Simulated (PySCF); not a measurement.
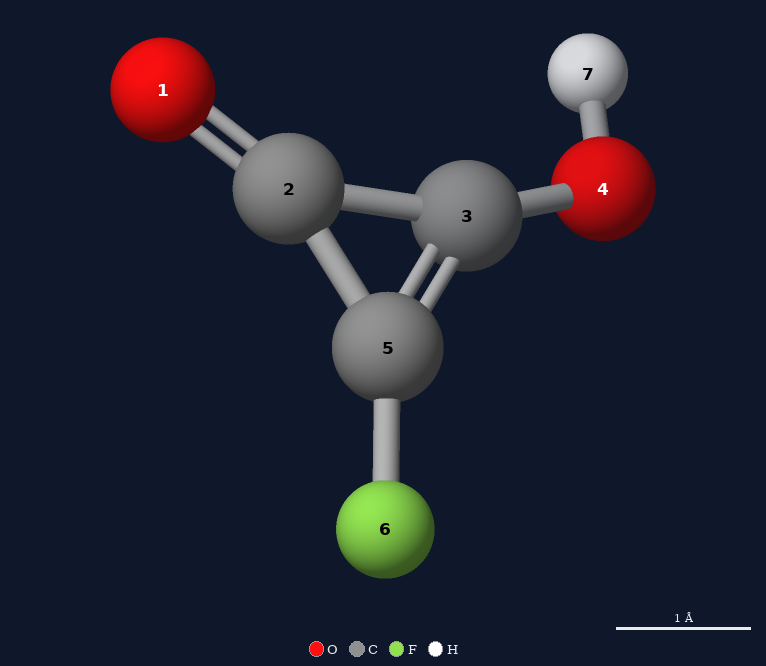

Numbered structure. Geometry: a frame of a GFN2-xTB molecular-dynamics simulation, not a minimum.

Which atoms are bonded, and how long are the bonds?

| bond | length (Å) | order |
| --- | --- | --- |
| O1–C2 | 1.195 | double |
| C2–C3 | 1.458 | aromatic |
| C2–C5 | 1.407 | aromatic |
| C3–O4 | 1.342 | single |
| C3–C5 | 1.346 | aromatic |
| O4–H7 | 0.983 | single |
| C5–F6 | 1.384 | single |

Cost: the PBE0/pcSseg-1 NMR shielding run behind this (7 atoms in its input) needed 7 s (wall time) on one thread of Intel Xeon Platinum 8259CL, with a peak memory of 0.48 GiB. The host was shared with other jobs.
